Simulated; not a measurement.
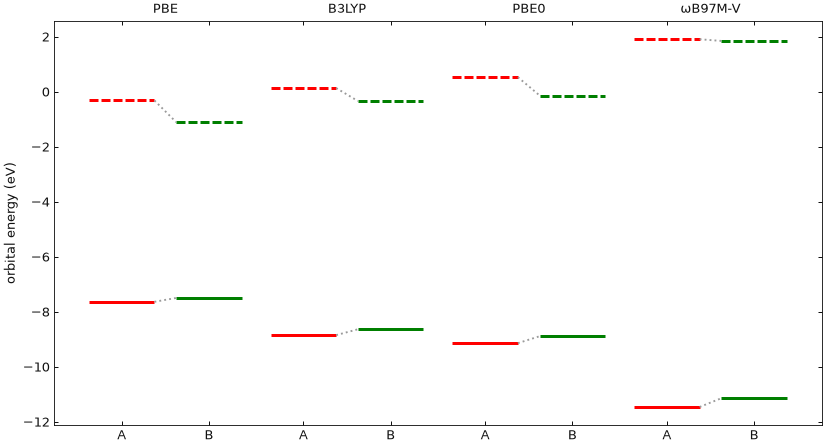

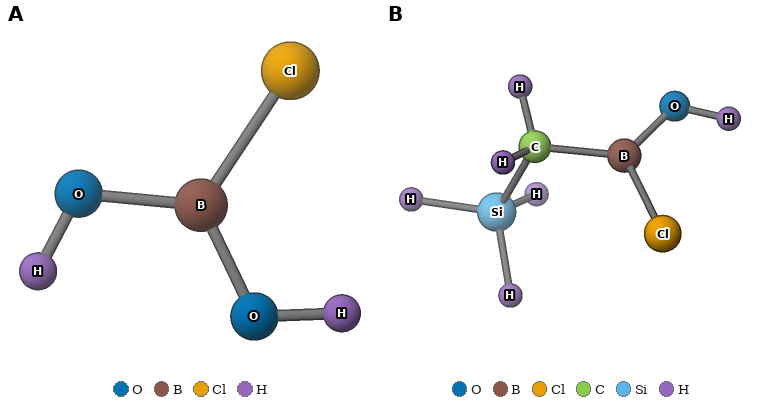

One change: A, BH₂O₂Cl (SMILES OB(O)Cl), becomes B, CH₆BClOSi (SMILES OB(Cl)C[SiH3]). OH on B is replaced by CH₅Si (bound through C). HOMO (solid) and LUMO (dashed) computed in def2-TZVPP at PBE0-D4/def2-TZVP geometries, both minima by their frequencies, gas phase. Empty levels above zero depend strongly on the basis.

> What does the change do to HOMO and LUMO?

PBE: the HOMO rises by 0.14 eV, the LUMO falls by 0.79 eV, and the separation goes from 7.32 to 6.39 eV. B3LYP: the HOMO rises by 0.21 eV, the LUMO falls by 0.47 eV, and the separation goes from 8.98 to 8.30 eV. PBE0: the HOMO rises by 0.25 eV, the LUMO falls by 0.67 eV, and the separation goes from 9.67 to 8.75 eV. ωB97M-V: the HOMO rises by 0.32 eV, the LUMO falls by 0.06 eV, and the separation goes from 13.37 to 12.99 eV.

> Do the functionals agree on the effect?

They agree on the direction for both levels; the HOMO shift lies between 0.14 and 0.32 eV and the LUMO shift between −0.79 and −0.06 eV, while the separations themselves differ by up to 6.6 eV between functionals.

Known limits of this run: one conformer of each flexible molecule.
